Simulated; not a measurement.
**TiCl4 in a box, Cl2 in a box: relaxing the atoms and single point**

The task, for TiCl4 in a box, Cl2 in a box: 4 runs in a chain (relaxing the atoms and single point).

Method: DFT PBE+D3(BJ), scalar-relativistic, plane waves, PAW, and further levels as typed in the inputs.

**1. The system as given**

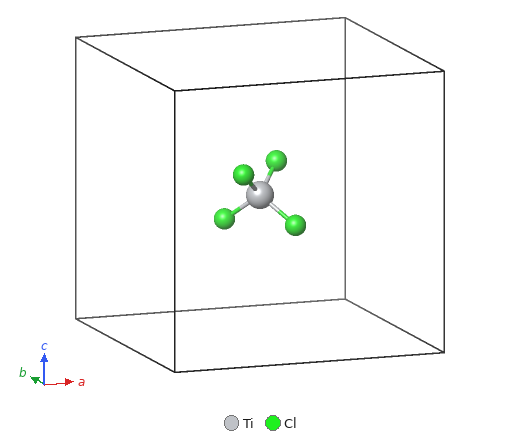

The starting structure, seen slightly off an axis (titanium light grey, chlorine green).

Coordinates:

```xyz
5
Lattice="13.0000 0.0000 0.0000 0.0000 13.0000 0.0000 0.0000 0.0000 13.0000" Properties=species:S:1:pos:R:3 pbc="T T T"
Ti    6.5000    6.5000    6.5000
Cl    7.7529    7.7529    7.7529
Cl    7.7529    5.2471    5.2471
Cl    5.2471    7.7529    5.2471
Cl    5.2471    5.2471    7.7529
```

**2. Relaxing the atoms: TiCl4 in a box, no spin**

input.yaml reads:

```yaml
crystal:
  lattice:
    - [13.0, 0.0, 0.0]
    - [0.0, 13.0, 0.0]
    - [0.0, 0.0, 13.0]
  atoms:
    - { symbol: Ti, position: [0.5, 0.5, 0.5] }
    - { symbol: Cl, position: [0.59637308, 0.59637308, 0.59637308] }
    - { symbol: Cl, position: [0.59637308, 0.40362692, 0.40362692] }
    - { symbol: Cl, position: [0.40362692, 0.59637308, 0.40362692] }
    - { symbol: Cl, position: [0.40362692, 0.40362692, 0.59637308] }
scf:
  occupations: { method: gaussian, width: 0.03 }
output:
  forces: true
  stress: false
  eigenvalues: true
  write_density: true
  write_potential: true
  elf: true
  volumetric_format: npy
hamiltonian:
  xc: pbe
  dispersion: d3bj
kpoints:
  mp_grid: { grid: [1, 1, 1] }
relax:
  f_tol: 0.01
```

Run with:

```bash
dft run input.yaml --threads 8 --pin off --max-ram 24576MiB --backend cpu --events-out ev --progress --plain --runs-dir out
```

The log of the run, cut to the lines that bear on the results:

```text
Warning: RAYON_NUM_THREADS=8 ignored (pool sized by the plan → 8); use --threads N
[...]
Pseudopotentials: kind: paw
Pseudopotential: Ti, paw, valence charge 12, recommended cutoff 420 eV (normal), Ti.paw
Pseudopotential: Cl, paw, valence charge 7, recommended cutoff 420 eV (normal), Cl.paw
Functional definition: PBE
[...]
Crystal: 5 atoms, lattice volume = 2197.000 Å³
Basis set: ecut = 420 eV, 42931 PW (Γ), exchange–correlation on 180×180×180 points (8 copies of the dense FFT grid, shifted against one another)
Bands: 25, of which v1, the nominal top of the filled ones, is band 20 counted from 1 (19 counted from 0)
Symmetry: 24 space group operations
Space group: P-43m (ITA 215), of the structure as read, at distance tolerance 1.3e-4 Å
k-points: 1
[...]
SCF iter   1: F=—  HF=-6825.903600 eV  |F-HF|=—  |Δ(HF+E_count)|=         —  Δρ=4.31e-4  dr2=3.73e-3  ethr=1.77e-3  ⟨swp⟩=6.0  Hψ=118  notcnv=0
[...]
relax step   1: F+E_penalty+E_count = -6825.91110239 eV  Δ(F+E_penalty+E_count) = +0.000e0 eV  max|allowed force component| = 1.207e-1 eV/Å  Δτ_max = 0.0000 Å  (6 SCF iters, dr2 threshold 2.50e-6 eV, accepted)
[...]
relax step   2: F+E_penalty+E_count = -6825.91584389 eV  Δ(F+E_penalty+E_count) = -4.741e-3 eV  max|allowed force component| = 2.103e-3 eV/Å  Δτ_max = 0.0112 Å  (7 SCF iters, dr2 threshold 9.11e-7 eV, accepted)
[...]
relax step   3: F+E_penalty+E_count = -6825.91584388 eV  Δ(F+E_penalty+E_count) = +5.557e-9 eV  max|allowed force component| = 2.159e-3 eV/Å  Δτ_max = 0.0000 Å  (2 SCF iters, accepted)
WARN: The output density's exchange-correlation potential varies sharply where the density is thin. Do not read a vacuum level from v_tot or v_xc, or from such a field of the output density. On a cell that repeats whose density bears no net charge and no dipole along the vacuum's axis use [...]
SCF converged after 2 iterations
Free energy (F): -6825.915844 eV
[...]
E sigma→0 (E₀):  -6825.915844 eV
Fermi energy:    -5.893730 eV
[...]
--- Forces (eV/Å), atoms counted from 1 ---
  atom   1  Ti    -0.00000000     0.00000000     0.00000000
  atom   2  Cl     0.00215931     0.00215931     0.00215931
  atom   3  Cl     0.00215931    -0.00215931    -0.00215931
  atom   4  Cl    -0.00215931     0.00215931    -0.00215931
  atom   5  Cl    -0.00215931    -0.00215931     0.00215931
[...]
--- Band table (eV) ---
  k-point 0: bands = ["-63.3837", "-39.6561", "-39.6561", "-39.6561", "-20.4548", "-20.1730", "-20.1730", "-20.1730", "-9.5996", "-9.2274", "-9.2274", "-9.2274", "-8.8701", "-8.8701", "-8.5191", "-8.5191", "-8.5191", "-7.7229", "-7.7229", "-7.7229", "-4.0647", "-4.0647", "-3.2777", [...]
--- Relaxed structure (3 steps of the walk, 3 accepted, 0 SCFs on fresh bases) ---
  F+E_penalty+E_count = -6825.91584388 eV   max|allowed force component| = 2.159e-3 eV/Å
  atoms:
    - { symbol: Ti, position: [0.5, 0.5, 0.5] }
    - { symbol: Cl, position: [0.5968699947928177, 0.5968699947928177, 0.5968699947928177] }
    - { symbol: Cl, position: [0.5968699947928177, 0.4031300052071824, 0.4031300052071824] }
    - { symbol: Cl, position: [0.4031300052071824, 0.5968699947928177, 0.4031300052071824] }
    - { symbol: Cl, position: [0.4031300052071824, 0.4031300052071824, 0.5968699947928177] }
```

It took 4.7 s on 8 threads of Intel Xeon Platinum 8488C (Sapphire Rapids), shared host; peak memory 1.3 GiB.

Relaxation path:

```csv
step,E - E(step 1) (eV/cell),largest force component (eV/Å)
1,0.0000,0.1207
2,-0.0047,0.0021
3,-0.0047,0.0022
```

Step 1 is the start.

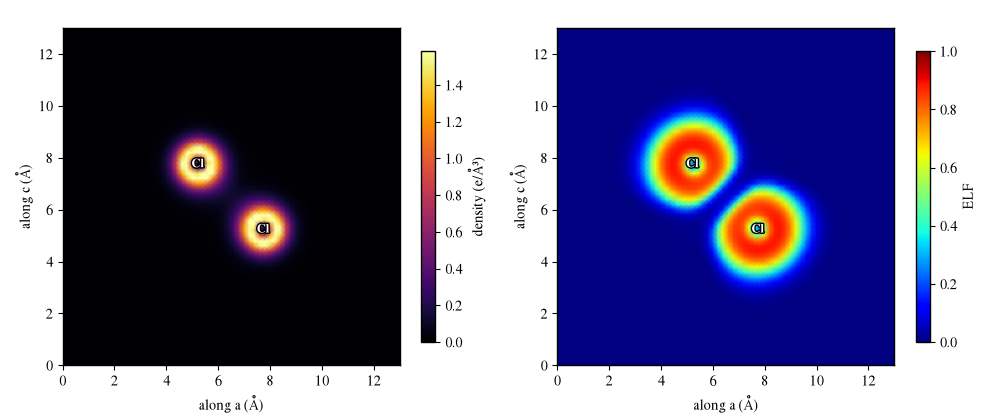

Density (left) and ELF (right) in a lattice plane of the grid's cell (edges 13.00 and 13.00 Å, at 0.403 of the third edge), which holds Cl. Only atoms in the plane are labelled; the density scale stops at 1.58 e/Å³. Both are smooth fields of the valence electrons: close to the nuclei they are not physical.

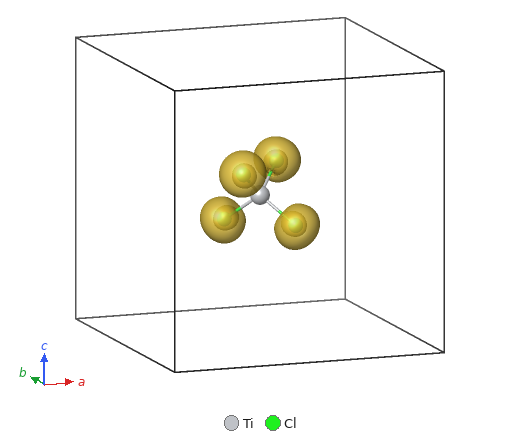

Surface of ELF = 0.83, drawn in one cell.

Maxima of ELF outside the ion cores: 0.89 beside Cl, off the lines to its neighbours, 0.8 Å from Cl.

**3. Single point: HSE06+D3(BJ)**

It takes the final geometry of step 2.

input.yaml reads:

```yaml
crystal:
  lattice:
    - [13.0, 0.0, 0.0]
    - [0.0, 13.0, 0.0]
    - [0.0, 0.0, 13.0]
  atoms:
    - { symbol: Ti, position: [0.5, 0.5, 0.5] }
    - { symbol: Cl, position: [0.5968699948, 0.5968699948, 0.5968699948] }
    - { symbol: Cl, position: [0.5968699948, 0.4031300052, 0.4031300052] }
    - { symbol: Cl, position: [0.4031300052, 0.5968699948, 0.4031300052] }
    - { symbol: Cl, position: [0.4031300052, 0.4031300052, 0.5968699948] }
scf:
  occupations: { method: gaussian, width: 0.03 }
output:
  forces: true
  stress: false
  eigenvalues: true
hamiltonian:
  xc: hse06
  dispersion: d3bj
kpoints:
  mp_grid: { grid: [1, 1, 1] }
```

Run with:

```bash
dft run input.yaml --threads 8 --pin off --max-ram 24576MiB --backend cpu --events-out ev --progress --plain --runs-dir out
```

The log of the run, cut to the lines that bear on the results:

```text
Warning: RAYON_NUM_THREADS=8 ignored (pool sized by the plan → 8); use --threads N
[...]
[... 3 set-up lines as earlier in the session ...]
Functional definition: HSE06
[...]
Crystal: 5 atoms, lattice volume = 2197.000 Å³
Basis set: ecut = 420 eV, 42931 PW (Γ), exchange–correlation on 180×180×180 points (8 copies of the dense FFT grid, shifted against one another)
Bands: 25, of which v1, the nominal top of the filled ones, is band 20 counted from 1 (19 counted from 0)
[... 2 set-up lines as earlier in the session ...]
k-points: 1
[...]
SCF iter   1: F=—  HF=-6825.887877 eV  |F-HF|=—  |Δ(HF+E_count)|=         —  Δρ=4.29e-4  dr2=4.41e-3  ethr=1.77e-3  ⟨swp⟩=5.0  Hψ=102  notcnv=0
[...]
hybrid outer 2: dexx = +8.500e-7 eV, tail = 1.33e-8 eV, Δε = 3.47e-3 eV (about 7.74e-5 eV left of the loop's levels), ΔF = 9.96e-4 eV/Å (tail 3.58e-4)
hybrid SCF converged: 2 outer / 15 inner (+4 warm-up), last move |dexx| = 8.50e-7 eV, tail = 1.33e-8 eV
Stability not checked: this state was not tested for a lower state beside it, because the functional holds exact exchange (a hybrid, or Hartree-Fock), whose exchange loop this test does not read (fock_operator; see scf.lower_state_search)
Free energy (F): -6828.128793 eV
Frozen-core exchange: fock
[...]
E sigma→0 (E₀):  -6828.128793 eV
Fermi energy:    -6.151503 eV
[...]
--- Forces (eV/Å), atoms counted from 1 ---
  atom   1  Ti    -0.00000000     0.00000000    -0.00000000
  atom   2  Cl    -0.18453985    -0.18453985    -0.18453985
  atom   3  Cl    -0.18453985     0.18453985     0.18453985
  atom   4  Cl     0.18453985    -0.18453985     0.18453985
  atom   5  Cl     0.18453985     0.18453985    -0.18453985
[...]
--- Band table (eV) ---
[... band rows left out ...]
```

Wall time 10 s (8 threads of Intel Xeon Platinum 8488C (Sapphire Rapids), shared host); peak memory 2.6 GiB.

**4. Relaxing the atoms: Cl2 in a box, PBE+D3(BJ)**

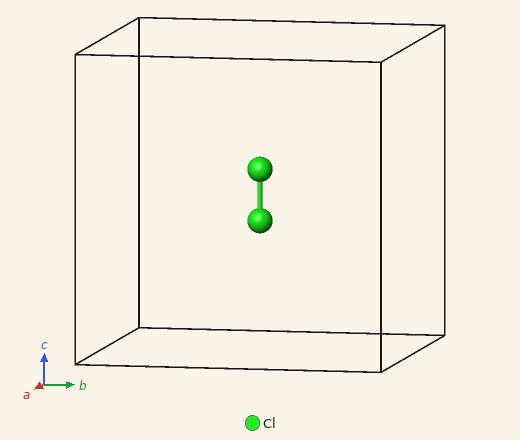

The structure of this step (chlorine green).

input.yaml reads:

```yaml
crystal:
  lattice:
    - [12.0, 0.0, 0.0]
    - [0.0, 12.0, 0.0]
    - [0.0, 0.0, 12.0]
  atoms:
    - { symbol: Cl, position: [0.5, 0.5, 0.41708333] }
    - { symbol: Cl, position: [0.5, 0.5, 0.58291667] }
scf:
  occupations: { method: gaussian, width: 0.03 }
output:
  forces: true
  stress: false
  eigenvalues: true
hamiltonian:
  xc: pbe
  dispersion: d3bj
kpoints:
  mp_grid: { grid: [1, 1, 1] }
relax:
  f_tol: 0.01
```

Run with:

```bash
dft run input.yaml --threads 8 --pin off --max-ram 24576MiB --backend cpu --events-out ev --progress --plain --runs-dir out
```

The log of the run, cut to the lines that bear on the results:

```text
Warning: RAYON_NUM_THREADS=8 ignored (pool sized by the plan → 8); use --threads N
[...]
[... 3 set-up lines as earlier in the session ...]
[...]
Crystal: 2 atoms, lattice volume = 1728.000 Å³
Basis set: ecut = 420 eV, 33833 PW (Γ), exchange–correlation on 162×162×162 points (8 copies of the dense FFT grid, shifted against one another)
Bands: 11, of which v1, the nominal top of the filled ones, is band 7 counted from 1 (6 counted from 0)
Symmetry: 16 space group operations
Space group: P4/mmm (ITA 123), of the structure as read, at distance tolerance 1.2e-4 Å
k-points: 1
[...]
SCF iter   1: F=—  HF=-2158.914504 eV  |F-HF|=—  |Δ(HF+E_count)|=         —  Δρ=2.15e-4  dr2=1.74e-4  ethr=1.77e-3  ⟨swp⟩=8.0  Hψ=85  notcnv=0
[...]
relax step   3: F+E_penalty+E_count = -2158.91679386 eV  Δ(F+E_penalty+E_count) = -1.233e-5 eV  max|allowed force component| = 3.750e-4 eV/Å  Δτ_max = 0.0006 Å  (3 SCF iters, accepted)
SCF converged after 3 iterations
Free energy (F): -2158.916794 eV
[...]
E sigma→0 (E₀):  -2158.916794 eV
Fermi energy:    -5.599752 eV
[...]
--- Forces (eV/Å), atoms counted from 1 ---
  atom   1  Cl     0.00000000     0.00000000    -0.00037505
  atom   2  Cl     0.00000000    -0.00000000     0.00037505
[...]
--- Band table (eV) ---
  k-point 0: bands = ["-23.2495", "-19.0766", "-11.7154", "-9.6860", "-9.6860", "-7.0744", "-7.0744", "-4.1253", "-0.2988", "0.7291", "0.8262"]
--- Relaxed structure (3 steps of the walk, 3 accepted, 0 SCFs on fresh bases) ---
  F+E_penalty+E_count = -2158.91679386 eV   max|allowed force component| = 3.750e-4 eV/Å
  atoms:
    - { symbol: Cl, position: [0.5, 0.5, 0.41650750801635994] }
    - { symbol: Cl, position: [0.5, 0.5, 0.58349249198364] }
```

Wall time 3.1 s (8 threads of Intel Xeon Platinum 8488C (Sapphire Rapids), shared host); peak memory 0.95 GiB.

The steps of the relaxation:

```csv
step,energy from step 1 (eV/cell),largest force component (eV/Å)
1,0.0000,0.2699
2,-0.0018,0.0215
3,-0.0018,0.0004
```

Step 1 is the start.

[end of part 1 of 2]
